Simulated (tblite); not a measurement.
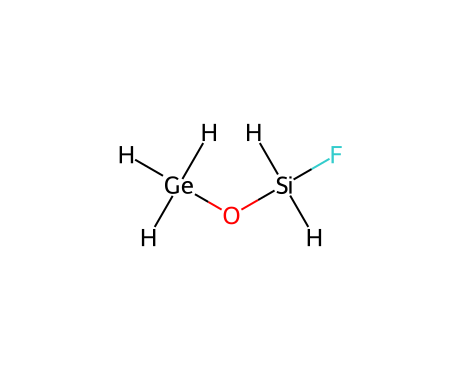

Source: calculation with tblite.

2D structure.

**Give its SMILES.**

F[SiH2][O][GeH3]

**Give the formula, hydrogens included.**

FGeH5OSi.

Run time: the GFN2-xTB harmonic vibrations run behind this (9 atoms in its input) took 0.17 s of wall time on one thread of Arm Neoverse V1, with a peak memory of 0.18 GiB. The host was shared with other jobs, which can slow a run.
